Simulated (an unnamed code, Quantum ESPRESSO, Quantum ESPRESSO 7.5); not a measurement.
**Screening and band shifts of bismuthene, 1 layer**

Aim: how bismuthene, 1 layer screens a field along its normal, and what the field does to its bands.

Program: Quantum ESPRESSO 7.5. Level of theory: plane-wave DFT, PBE, GBRV ultrasoft pseudopotentials (geometry and cross-check by the unnamed code with PAW datasets; geometry under PBE). Results are calculated unless marked as measured.

### 1. The structure

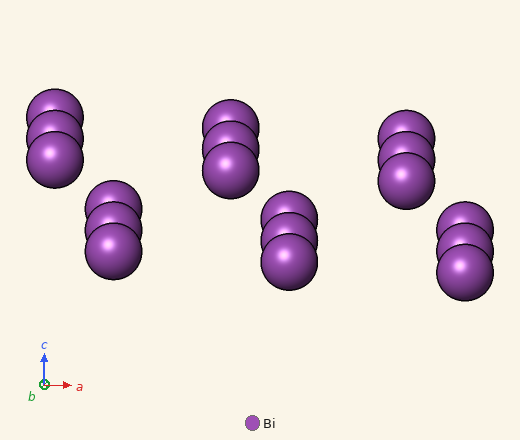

Start, viewed nearly edge on; bismuth purple. 3×3×1 cells are drawn.

The cell holds 2 atoms: 2 Bi. Cell: a = 4.340 Å, b = 4.340 Å, c = 18.740 Å, α = 90.0°, β = 90.0°, γ = 120.0°. It derives from Bi. Vacuum lies along c.

### 2. Geometry from the unnamed code

The geometry comes first, from a plane-wave PAW code, so that the later runs on this slab share one structure.

Contents of input.yaml:

```yaml
crystal:
  lattice:
    - [4.34, 0.0, 0.0]
    - [-2.17, 3.7585502524, 0.0]
    - [0.0, 0.0, 18.74]
  atoms:
    - { symbol: Bi, position: [0.6666666667, 0.3333333333, 0.4535752401] }
    - { symbol: Bi, position: [0.3333333333, 0.6666666667, 0.5464247599] }
kpoints:
  mp_grid: { grid: [6, 6, 1] }
hamiltonian:
  xc: pbe
scf:
  occupations: { method: fermi_dirac, width: 0.05 }
  convergence: { dr2_threshold: 1.0e-08 }
efield:
  axis: 3
  dipole_correction: true
  ramp_position: 0.97
  ramp_width: 0.04
relax:
  f_tol: 0.01
  cell: { fix: [c, alpha, beta] }
output:
  write_potential: true
  write_density: true
  volumetric_format: npy
```

On the command line:

```
$ dft run input.yaml --threads 4 --pin off --max-ram 8192MiB --backend cpu --events-out ev --progress --plain --runs-dir out
```

Numbers of over 12 decimals in the logs are rounded to 6 here.

The log of the run:

```text
Warning: relax.cell: scf.convergence.dr2_threshold = 1e-8 eV is looser than the 2e-10 eV advised for a relaxation that steers and ends on the stress (1e-10 eV for each atom of the cell: 2). What an SCF threshold leaves in a stress goes as its square root, and in the free energy as the threshold itself, and one threshold admits the most on a small cell: [figures from the program's tests cut] Set scf.convergence.dr2_threshold to 2e-10 eV or tighter. The threshold is an SCF's pass mark: one that does not reach it within its budget of iterations ends unconverged, or closes short of it on a stop that the run arms, and scf.convergence.dr2_threshold's page says what that costs each kind of run
Engine: dft, aarch64-unknown-linux-gnu
Pseudopotentials: kind: paw
Pseudopotential: Bi, paw, valence charge 15, recommended cutoff 420 eV (normal), Bi.paw
Functional definition: PBE
  parameter kappa = 0.804
  parameter beta = 0.066725
  exchange = pbe_x(kappa = kappa, mu = beta*pi^2/3)
  correlation = pbe_c(beta = beta)
Crystal: 2 atoms, lattice volume = 305.689 Å³
Basis set: ecut = 420 eV, 5997 PW (Γ), exchange–correlation on 60×60×256 points (8 copies of the dense FFT grid, shifted against one another)
Bands: 19, of which v1, the nominal top of the filled ones, is band 15 counted from 1 (14 counted from 0)
Symmetry: 6 space group operations
k-points: 7 of 36 (time reversal used)
Non-local potential: Bi, projectors of the file, l = 0: 2, l = 1: 2, l = 2: 2, l = 3: 2
PAW form: soft (Blöchl's): semilocal exchange-correlation on the pseudo side does not see the compensation charge
PAW one-centre angular grid: Bi, 590 points (default); XC on 64 Gauss nodes
Initial density: superposition of atomic densities (neutral atoms: chi_scale 0, normalization atom), corrected by the library's trained network
Initial wavefunctions: pseudopotential atomic-orbital guess
Functional: x = pbe(κ = 0.804, μ = 0.219515), c = pbe(β = 0.066725)
SCF iter   1: F=—  HF=-24792.858250 eV  |F-HF|=—  |Δ(HF+E_count)|=         —  Δρ=5.98e-4  dr2=1.49e-3  ethr=1.77e-3  p=0.000 e·Å  D=1.25e-4 V/Å  ΔV_dip=-0.00 eV  dr2_dipole=1.24e-7  V_vac-E_F(+/−)=3.88/3.89 eV  ⟨swp⟩=6.9  Hψ=739  notcnv=0
efield: sawtooth ramp at fractional position 0.9700 (set: `efield.ramp_position`, or a place that a band, a saddle search or an elastic batch's reference lends), width 0.0400; the density the first Hamiltonian is built on has a dipole p = 0.000 e·Å; the dipole correction subtracts the counter field D = 1.25e-4 V/Å, which shifts the + side's vacuum level by -0.00 eV against the − side's; the planar-averaged density in the ramp window peaks in size at 2.2e-5 e/Å³
preconditioner: auto → Resta (q_TF=auto, 1.853 Å⁻¹)  ε∞=1.7  [insulator: Δε(μ)=0.590 eV  Ē_g=7.794 eV  σ=0.050 eV  W_gap=0.99  n_scr=40 (ndim 8)  ℏωp=6.6 eV  f_vac=0.687  D(μ)=0.01/eV (n_scr^D=0)  ε∞_Penn≈1.7  vacuum switching on, ρ_ref=4.4e-3 e/Å³]
SCF iter   2: F=—  HF=-24792.860596 eV  |F-HF|=—  |Δ(HF+E_count)|=   2.35e-3  Δρ=3.38e-4  dr2=4.72e-4  ethr=4.98e-6  p=-0.000 e·Å  D=-1.44e-5 V/Å  ΔV_dip=0.00 eV  dr2_dipole=3.46e-7  V_vac-E_F(+/−)=3.84/3.84 eV  ⟨swp⟩=3.0  Hψ=361  notcnv=0
SCF iter   3: F=—  HF=-24792.862278 eV  |F-HF|=—  |Δ(HF+E_count)|=   1.68e-3  Δρ=8.56e-5  dr2=1.78e-4  ethr=1.57e-6  p=0.001 e·Å  D=6.20e-4 V/Å  ΔV_dip=-0.01 eV  dr2_dipole=3.76e-5  V_vac-E_F(+/−)=3.79/3.81 eV  ⟨swp⟩=4.4  Hψ=251  notcnv=0
SCF iter   4: F=—  HF=-24792.862273 eV  |F-HF|=—  |Δ(HF+E_count)|=   4.63e-6  Δρ=6.92e-5  dr2=1.45e-4  ethr=5.93e-7  p=-0.001 e·Å  D=-6.24e-4 V/Å  ΔV_dip=0.01 eV  dr2_dipole=3.58e-5  V_vac-E_F(+/−)=3.81/3.80 eV  ⟨swp⟩=2.0  Hψ=165  notcnv=0
SCF iter   5: F=—  HF=-24792.862258 eV  |F-HF|=—  |Δ(HF+E_count)|=   1.49e-5  Δρ=3.02e-5  dr2=1.71e-5  ethr=4.85e-7  p=-0.000 e·Å  D=-2.03e-4 V/Å  ΔV_dip=0.00 eV  dr2_dipole=3.94e-6  V_vac-E_F(+/−)=3.81/3.81 eV  ⟨swp⟩=1.4  Hψ=136  notcnv=0
SCF iter   6: F=—  HF=-24792.862261 eV  |F-HF|=—  |Δ(HF+E_count)|=   2.73e-6  Δρ=8.10e-6  dr2=9.23e-7  ethr=5.69e-8  p=-0.000 e·Å  D=-5.29e-5 V/Å  ΔV_dip=0.00 eV  dr2_dipole=1.90e-7  V_vac-E_F(+/−)=3.81/3.81 eV  ⟨swp⟩=1.9  Hψ=145  notcnv=0
SCF iter   7: F=—  HF=-24792.862385 eV  |F-HF|=—  |Δ(HF+E_count)|=   1.24e-4  Δρ=1.80e-6  dr2=3.80e-8  ethr=3.08e-9  p=-0.000 e·Å  D=-1.34e-5 V/Å  ΔV_dip=0.00 eV  dr2_dipole=7.50e-9  V_vac-E_F(+/−)=3.81/3.81 eV  ⟨swp⟩=2.0  Hψ=161  notcnv=0
SCF iter   8: F=-24792.862385 eV  HF=-24792.862385 eV  |F-HF|=1.39e-9  |Δ(HF+E_count)|=   3.55e-8  Δρ=4.60e-7  dr2=9.40e-10  ethr=3.33e-11  p=-0.000 e·Å  D=-2.21e-6 V/Å  ΔV_dip=0.00 eV  dr2_dipole=1.76e-11  V_vac-E_F(+/−)=3.81/3.81 eV  ⟨swp⟩=10.0  Hψ=950  notcnv=0
SCF 1 converged in 8 iterations: F = -24792.862385 eV  dr2 = 9.40e-10
  greatest PAW one-centre occupation: 0.987 electrons in one spin orbital (limit 2), on the Bi atom at site 1 (counted from 0), in its partial waves of l = 2
relax step   1: F+E_penalty+E_count = -24792.86238545 eV  Δ(F+E_penalty+E_count) = +0.000e0 eV  max|allowed force component| = 1.218e-1 eV/Å  Δτ_max = 0.0000 Å  P = -0.039 GPa  Ω = 305.689 Å³  fix = [c, alpha, beta]  reactions: c -0.111 GPa  (8 SCF iters, accepted)
Crystal: 2 atoms, lattice volume = 307.570 Å³
Basis set: ecut = 420 eV, 6057 PW (Γ), exchange–correlation on 60×60×256 points (8 copies of the dense FFT grid, shifted against one another)
Initial density: handed on by an earlier stage of this run
Initial wavefunctions: those handed on with the density
iter 1 solved again at ethr=5.70e-6 eV; its pass at ethr=3.10e-3 eV (dr2=1.71e-3 eV) is discarded
SCF iter   1: F=—  HF=-24792.860902 eV  |F-HF|=—  |Δ(HF+E_count)|=         —  Δρ=5.74e-4  dr2=1.70e-3  ethr=5.70e-6  p=-0.000 e·Å  D=-1.01e-6 V/Å  ΔV_dip=0.00 eV  dr2_dipole=4.80e-12  V_vac-E_F(+/−)=3.91/3.91 eV  ⟨swp⟩=2.3  Hψ=883  notcnv=0
efield: sawtooth ramp at fractional position 0.9700 (set: `efield.ramp_position`, or a place that a band, a saddle search or an elastic batch's reference lends), width 0.0400; the density the first Hamiltonian is built on has a dipole p = -0.000 e·Å; the dipole correction subtracts the counter field D = -1.01e-6 V/Å, which shifts the + side's vacuum level by +0.00 eV against the − side's; the planar-averaged density in the ramp window peaks in size at 1.1e-6 e/Å³
preconditioner: auto → Resta (q_TF=auto, 1.851 Å⁻¹)  ε∞=1.7  [insulator: Δε(μ)=0.579 eV  Ē_g=7.842 eV  σ=0.050 eV  W_gap=0.99  n_scr=40 (ndim 8)  ℏωp=6.6 eV  f_vac=0.689  D(μ)=0.01/eV (n_scr^D=0)  ε∞_Penn≈1.7  vacuum switching on, ρ_ref=4.5e-3 e/Å³]
[...]
SCF iter   2: F=—  HF=-24792.863489 eV  |F-HF|=—  |Δ(HF+E_count)|=   1.92e-4  Δρ=1.81e-4  dr2=6.63e-5  ethr=1.89e-6  p=-0.000 e·Å  D=-7.01e-6 V/Å  ΔV_dip=0.00 eV  dr2_dipole=2.87e-9  V_vac-E_F(+/−)=3.88/3.88 eV  ⟨swp⟩=2.9  Hψ=235  notcnv=0
SCF iter   3: F=—  HF=-24792.863476 eV  |F-HF|=—  |Δ(HF+E_count)|=   1.36e-5  Δρ=5.59e-5  dr2=6.97e-6  ethr=2.21e-7  p=0.000 e·Å  D=1.97e-5 V/Å  ΔV_dip=-0.00 eV  dr2_dipole=4.18e-8  V_vac-E_F(+/−)=3.88/3.88 eV  ⟨swp⟩=2.0  Hψ=164  notcnv=0
SCF iter   4: F=—  HF=-24792.863593 eV  |F-HF|=—  |Δ(HF+E_count)|=   1.17e-4  Δρ=1.17e-5  dr2=3.76e-6  ethr=2.32e-8  p=-0.000 e·Å  D=-1.02e-4 V/Å  ΔV_dip=0.00 eV  dr2_dipole=9.45e-7  V_vac-E_F(+/−)=3.88/3.88 eV  ⟨swp⟩=2.1  Hψ=158  notcnv=0
SCF iter   5: F=—  HF=-24792.863593 eV  |F-HF|=—  |Δ(HF+E_count)|=   2.90e-7  Δρ=7.65e-6  dr2=1.05e-6  ethr=1.25e-8  p=0.000 e·Å  D=5.06e-5 V/Å  ΔV_dip=-0.00 eV  dr2_dipole=2.50e-7  V_vac-E_F(+/−)=3.88/3.88 eV  ⟨swp⟩=1.9  Hψ=144  notcnv=0
SCF iter   6: F=—  HF=-24792.863593 eV  |F-HF|=—  |Δ(HF+E_count)|=   4.74e-8  Δρ=2.89e-6  dr2=9.72e-8  ethr=3.51e-9  p=0.000 e·Å  D=1.31e-5 V/Å  ΔV_dip=-0.00 eV  dr2_dipole=2.03e-8  V_vac-E_F(+/−)=3.88/3.88 eV  ⟨swp⟩=1.3  Hψ=135  notcnv=0
SCF iter   7: F=-24792.863593 eV  HF=-24792.863593 eV  |F-HF|=9.68e-10  |Δ(HF+E_count)|=   8.88e-9  Δρ=5.64e-7  dr2=2.53e-9  ethr=3.33e-11  p=0.000 e·Å  D=5.19e-7 V/Å  ΔV_dip=-0.00 eV  dr2_dipole=4.49e-10  V_vac-E_F(+/−)=3.88/3.88 eV  ⟨swp⟩=8.1  Hψ=962  notcnv=0
SCF 3 converged in 7 iterations: F = -24792.863593 eV  dr2 = 2.53e-9
relax step   3: F+E_penalty+E_count = -24792.86359297 eV  Δ(F+E_penalty+E_count) = -1.208e-3 eV  max|allowed force component| = 3.718e-3 eV/Å  Δτ_max = 0.0101 Å  P = +0.014 GPa  Ω = 306.926 Å³  energy of the carried Pulay correction = -5.120e-5 eV  fix = [c, alpha, beta]  reactions: c +0.003 GPa  (7 SCF iters, accepted)
Initial wavefunctions: pseudopotential atomic-orbital guess (no wavefunctions were taken with the density)
iter 1 solved again at ethr=6.26e-8 eV; its pass at ethr=3.10e-3 eV (dr2=1.88e-5 eV) is discarded
SCF iter   1: F=—  HF=-24792.863002 eV  |F-HF|=—  |Δ(HF+E_count)|=         —  Δρ=2.60e-5  dr2=5.06e-8  ethr=6.26e-8  p=0.000 e·Å  D=5.19e-7 V/Å  ΔV_dip=-0.00 eV  dr2_dipole=4.87e-10  V_vac-E_F(+/−)=3.88/3.88 eV  ⟨swp⟩=5.0  Hψ=1215  notcnv=0
efield: sawtooth ramp at fractional position 0.9700 (set: `efield.ramp_position`, or a place that a band, a saddle search or an elastic batch's reference lends), width 0.0400; the density the first Hamiltonian is built on has a dipole p = 0.000 e·Å; the dipole correction subtracts the counter field D = 5.19e-7 V/Å, which shifts the + side's vacuum level by -0.00 eV against the − side's; the planar-averaged density in the ramp window peaks in size at 1.6e-6 e/Å³
preconditioner: auto → Resta (q_TF=auto, 1.852 Å⁻¹)  ε∞=1.7  [insulator: Δε(μ)=0.575 eV  Ē_g=7.804 eV  σ=0.050 eV  W_gap=0.99  n_scr=40 (ndim 8)  ℏωp=6.6 eV  f_vac=0.687  D(μ)=0.01/eV (n_scr^D=0)  ε∞_Penn≈1.7  vacuum switching on, ρ_ref=4.4e-3 e/Å³]
SCF iter   2: F=—  HF=-24792.863465 eV  |F-HF|=—  |Δ(HF+E_count)|=   4.63e-4  Δρ=1.30e-5  dr2=2.18e-8  ethr=1.69e-10  p=-0.000 e·Å  D=-6.67e-6 V/Å  ΔV_dip=0.00 eV  dr2_dipole=2.46e-9  V_vac-E_F(+/−)=3.88/3.88 eV  ⟨swp⟩=3.4  Hψ=301  notcnv=0
SCF iter   3: F=—  HF=-24792.863602 eV  |F-HF|=—  |Δ(HF+E_count)|=   1.38e-4  Δρ=4.89e-6  dr2=8.81e-8  ethr=3.33e-11  p=0.000 e·Å  D=1.39e-5 V/Å  ΔV_dip=-0.00 eV  dr2_dipole=2.24e-8  V_vac-E_F(+/−)=3.88/3.88 eV  ⟨swp⟩=15.7  Hψ=1145  notcnv=0  recentre
SCF iter   4: F=-24792.863640 eV  HF=-24792.863638 eV  |F-HF|=2.31e-6  |Δ(HF+E_count)|=   3.56e-5  Δρ=7.12e-7  dr2=7.83e-10  ethr=3.33e-11  p=-0.000 e·Å  D=-2.85e-6 V/Å  ΔV_dip=0.00 eV  dr2_dipole=1.44e-10  V_vac-E_F(+/−)=3.88/3.88 eV  ⟨swp⟩=10.1  Hψ=971  notcnv=0
SCF 4 converged in 4 iterations: F = -24792.863640 eV  dr2 = 7.83e-10
  greatest PAW one-centre occupation: 0.987 electrons in one spin orbital (limit 2), on the Bi atom at site 0 (counted from 0), in its partial waves of l = 2
relax step   4: F+E_penalty+E_count = -24792.86364039 eV  Δ(F+E_penalty+E_count) = -4.741e-5 eV  max|allowed force component| = 3.716e-3 eV/Å  Δτ_max = 0.0000 Å  P = +0.014 GPa  Ω = 306.926 Å³  fix = [c, alpha, beta]  reactions: c +0.003 GPa  stress off target by 1.92e-2 GPa on what of the cell is left free  SCF on the basis re-selected at this cell (its energy is not comparable with the rows above)  (4 SCF iters)
basis re-selected at this cell: Δ(F+E_penalty+E_count) = -4.741e-5 eV, ΔP = -0.000 GPa vs the last step (what re-selecting the basis moved, of the pressure what is left beyond the Pulay correction that the steps carried, after the strain that the cell walked since its last selection, with what the two solves' SCF thresholds leave and, on support functions, any second-order correction that the steps lacked; it is no m [...]
WARN: The output density's exchange-correlation potential varies sharply where the density is thin. Do not read a vacuum level from v_tot or v_xc, or from such a field of the output density. On a cell that repeats whose density bears no net charge and no dipole along the vacuum's axis use v_es (v_loc + v_h of the components); under efield.dipole_correction with no amplitude use v_es + v_field, which holds any externa [...]
SCF converged after 4 iterations
Free energy (F): -24792.863640 eV
Harris-Foulkes:  -24792.863638 eV  (|F-HF|=2.31e-6)
Internal energy: -24792.863471 eV  (E = F + TS)
E sigma→0 (E₀):  -24792.863556 eV
Entropy (-TS):   -0.000169 eV (-0.084 meV/atom)
Fermi energy:    -0.725394 eV
Dipole field:    D = 0.000010 V/Å  (p = 0.000017 e·Å, saw-weighted, corrected)
Work function:   Φ+ = 3.8761 eV   Φ− = 3.8763 eV
Levels:          The Fermi level and band energies are counted from a zero that moves with the ramp; work functions are not
--- Per-component energies (eV) ---
  E_band       = -529.282093
  E_kinetic    = 604.155950
  E_local      = -13523.703097  (includes V_loc(G=0)·N_el)
  E_nonlocal   = 1118.341851
  E_hartree    = 6065.396528
  E_xc         = -301.051184
  E_vxc        = -286.439891  (∫ρ·V_xc dr)
  E_paw        = -21326.654524  (= ΣΔE_a)
  E_vpaw       = -572.430485  (= ΣTr[D̂ρ^β])
  E_aug_tail   = -0.000872  (compensation charges beyond the density's cutoff)
  E_efield     = 0.000000  (sawtooth field / dipole correction)
  E_vefield    = -0.000057  (∫n·V_field dr)
  E_ewald      = 2570.651877
  E_smearing   = -0.000169  (= −TS)
  E_closure    = 0.000000  (closes the sum)
  Σ components = -24792.863640   (vs F -24792.863640, Δ=0.00e0)
--- Forces (eV/Å), atoms counted from 1 ---
  atom   1  Bi     0.00000000    -0.00000000    -0.00371767
  atom   2  Bi     0.00000000     0.00000000     0.00371390
  max |Σ_I F_I| component: 3.77e-6 eV/Å
--- Stress (GPa, compression-positive) ---
        0.019158      -0.000000       0.000000
       -0.000000       0.019158      -0.000000
       -0.000000      -0.000000       0.003225
  P = ⅓ Tr σ = 0.0138 GPa (0.138 kbar)
--- Band table (eV; the first three rows and the last of 7) ---
  k-point 0: bands = [... 11 lower, -9.4126, -1.7607, -1.0301, -1.0301, -0.4554, 1.5350, 1.5350, 2.7530]
  k-point 1: bands = [... 11 lower, -9.5238, -2.7019, -1.7316, -1.5155, 0.2558, 1.4274, 1.9210, 3.0922]
  k-point 2: bands = [... 11 lower, -9.9973, -3.8361, -2.1802, -2.1770, -0.0133, 1.6755, 2.1911, 3.7213]
  k-point 6: bands = [... 11 lower, -11.1449, -4.1607, -2.9694, -2.9694, 0.4043, 2.0320, 2.0320, 5.0598]
--- Relaxed structure (3 steps of the walk, 2 accepted, 1 SCFs on fresh bases) ---
  F+E_penalty+E_count = -24792.86364039 eV   max|allowed force component| = 3.716e-3 eV/Å   (the final SCF, on the basis selected at the relaxed cell)
  cell:  # Å, volume = 306.9258 Å³
    - [4.348771, 0, 0]
    - [-2.174386, 3.766146, 0]
    - [0, 0, 18.74]
  atoms:
    - { symbol: Bi, position: [0.666667, 0.333333, 0.454114] }
    - { symbol: Bi, position: [0.333333, 0.666667, 0.545886] }
```

It took 3.7 s on 4 threads of Arm Neoverse V2, shared host; peak memory 0.52 GiB.

Step by step:

| step | energy less that of the first step (eV) | largest force component (eV/Å) | pressure (GPa) | volume (Å³) |
| --- | --- | --- | --- | --- |
| 1 | 0.0000 | 0.1218 | -0.04 | 305.69 |
| 2 | 0.0019 | 0.2191 | 0.13 | 307.57 |
| 3 | -0.0012 | 0.0037 | 0.01 | 306.93 |
| 4* | -0.0013 | 0.0037 | 0.01 | 306.93 |

Relaxation steps marked * repeat the geometry before them on a plane-wave basis chosen anew for their cell, so energy and pressure can jump there. Relaxation step 2 was tried and not accepted.

Forces are held to the 6 operations that the run works with; a distortion that breaks them can't arise in this run.

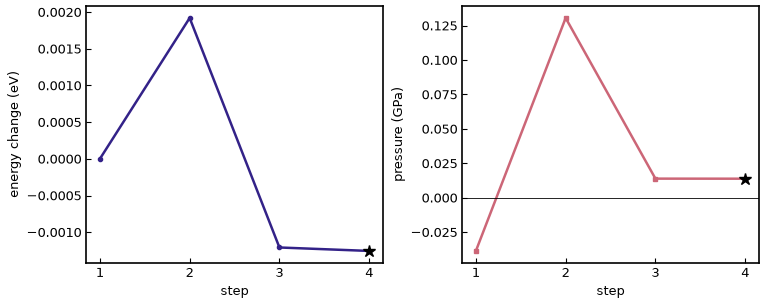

Energy and pressure along the relaxation. Stars mark steps on a basis chosen anew.

| cell as run | before | after | change |
| --- | --- | --- | --- |
| a (Å) | 4.340 | 4.349 | +0.2 % |
| b (Å) | 4.340 | 4.349 | +0.2 % |

The atoms that moved most (Å, along periodic axes as changes of fractional coordinates times the final cell, across vacuum about the mean position):

| atom | dx | dy | dz | length |
| --- | --- | --- | --- | --- |
| Bi1 | 0.000 | 0.000 | 0.010 | 0.010 |
| Bi2 | 0.000 | 0.000 | -0.010 | 0.010 |

Final coordinates:

```cif
data_structure
_symmetry_space_group_name_H-M 'P 1'
_symmetry_Int_Tables_number 1
_cell_length_a 4.3488
_cell_length_b 4.3488
_cell_length_c 18.7400
_cell_angle_alpha 90.000
_cell_angle_beta 90.000
_cell_angle_gamma 120.000
_cell_volume 306.93
loop_
_atom_site_label
_atom_site_type_symbol
_atom_site_fract_x
_atom_site_fract_y
_atom_site_fract_z
_atom_site_occupancy
Bi1 Bi 0.66667 0.33333 0.45411 1
Bi2 Bi 0.33333 0.66667 0.54589 1
```

Numbers from this step:

* free energy: -24792.8636 eV
* energy at zero smearing: -24792.8636 eV
* Fermi energy: -0.7254 eV
* gap by band count: 0.5746 eV
* symmetry operations: 6
* dipole along the normal: 1.73e-5 e·Å
* vacuum level at the upper face over a Fermi level inside the gap: 3.876 eV
* vacuum level at the lower face over a Fermi level inside the gap: 3.876 eV

(Continued in part 2 of 5.)

[Logs are printed without paths, hosts, clocks, repeated set-up lines and the standing remarks that a program may print on its own settings, such as how far it seeks lower states.]

[Hosts, paths, dates, database ids (printed as entryN), source tags and the programs' standing remarks are cut or masked in the printed files.]

[Maps of the electrostatic potential energy from the unnamed code leave out the sawtooth potential of an applied field or a dipole correction, so their vacuum need not be flat; planar profiles and work functions include it.]
